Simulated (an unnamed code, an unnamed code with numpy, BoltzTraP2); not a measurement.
## Cd2SeS (invented, CuAu-ordered zincblende type): electron mobility, acoustic against temperature, fitted and tested on a withheld row

System: Cd2SeS (invented, CuAu-ordered zincblende type), 1 S, 1 Se and 2 Cd in the cell, space group P-4m2. Cell as run: a = 4.287, b = 4.287, c = 6.056 Å, angles 90.0, 90.0, 90.0°, 4 atoms. From the study “Cd2SeS (invented, CuAu-ordered zincblende type): polar coupling, polarons and model mobilities”.

Method: DFT PBE, scalar-relativistic, plane waves, PAW (unnamed code). Settings shared by all rows: cutoff 420 eV. The relaxation-time mobilities include in-scattering, computed again from the inputs after a first pass without it. The continuum model cannot tell whether a carrier traps itself on a few atoms, as holes do in many halides and oxides. Two models stand side by side: the polaron model dresses the carrier and counts polar modes alone, while the relaxation-time model keeps the bare mass and adds acoustic and impurity scattering, so their mobilities need not agree. Hellwarth's formula also reads low where kT is well under the phonon energy, by about 3kT/2ħω. These are closed-form models on parabolic, isotropic bands, good for trends.

Models at n = N_ionised = 1e16 cm^-3; no intervalley or optical deformation scattering.

The table, with one value held back:

```csv
temperature (K),"electron mobility, acoustic (cm²/Vs)"
100,935000
150,512000
200,333000
300,182000
400,118000
500,?
700,51100
```

What electron mobility, acoustic should the row at temperature = 500 K hold? Fit a suitable law to the other rows.

**Law.** Phonon-limited mobilities often follow a power of the temperature over a limited range, a straight line of ln μ against ln T. Only rows from 200 K up are used. In symbols, ln μ = c0 + c1 ln T, with electron mobility, acoustic in cm²/Vs.

**Fit.** Least squares on 4 rows: the means are 5.88617 for ln T and 11.8369 for ln μ; the sums about the means are Sxx = 0.832076 and Sxy = -1.24544. So c1 = Sxy/Sxx = -1.4968 and c0 = 11.8369 − c1 × 5.88617 = 20.647.

```csv
temperature (K),ln T,ln μ,computed,fit,computed − fit
200,5.2983,12.7159,333000,333202.1,-202.1
300,5.7038,12.1118,182000,181598.3,401.7
400,5.9915,11.6784,118000,118057.0,-57.0
700,6.5511,10.8415,51100,51088.4,11.6
```

The exponent is c1 = -1.5, so μ goes as T^-1.5 over this range. This recovers the T^(−3/2) law that the deformation-potential formula has built in.

**Prediction.** At temperature = 500 K, ln T = 6.2146, the fit gives ln μ = 11.3450, so the law predicts 84540.6 cm²/Vs. The computed value is 84600 cm²/Vs, 59.4 above the prediction (0.1 % of it). The row lies between fitted rows, so this is an interpolation.

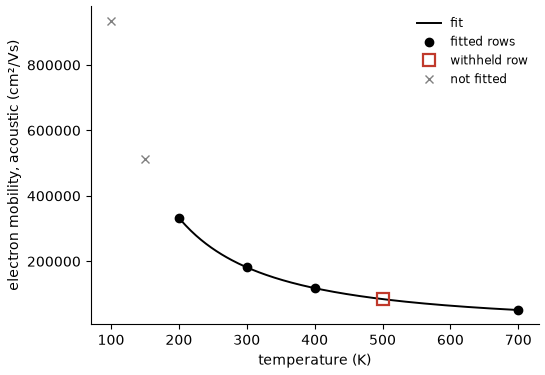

The rows, the fitted law and the withheld row.

Wall times in the study that this comes from, which may hold more runs than are used here (PBE, Cd2SeS, 4 atoms), all on 2 threads of Arm Neoverse V1, shared host:

| program | run | k-mesh | cutoff | dense mesh | runs | wall time |
| --- | --- | --- | --- | --- | --- | --- |
| unnamed code | SCF | 4×4×4 | 420 eV | – | 1 | 3.9 s |
| unnamed code | cell relaxation | 6×6×4 | 420 eV | – | 1 | 27 s |
| unnamed code | cell relaxation | 6×6×6 | 420 eV | – | 2 | 27 to 33 s each |
| unnamed code | SCF, dense-mesh levels and bands, from a saved state | 6×6×6 | 420 eV | 14×14×10 | 1 | 51 s |
| unnamed code | SCF and states at listed k-points, from a saved state | 6×6×6 | 420 eV | – | 1 | 38 s |
| BoltzTraP2 | BoltzTraP2 interpolation and integration | – | – | 14×14×10 | 1 | 5.2 s |
| unnamed code | relaxation of atoms and states at listed k-points | 6×6×4 | 420 eV | – | 6 | 15 to 42 s each |
| unnamed code | SCF | 6×6×4 | 420 eV | – | 2 | 15 to 17 s each |
| unnamed code | DFPT phonons | 6×6×6 | 420 eV | – | 1 | 6.4 min |

[Launcher and loader lines and one remark on files are left out of these logs.]

[Logs are printed without paths, hosts, clocks, repeated set-up lines and the standing remarks that a program may print on its own settings, such as how far it seeks lower states.]

[Hosts, paths, dates, database ids (printed as entryN), source tags and the programs' standing remarks are cut or masked in the printed files.]
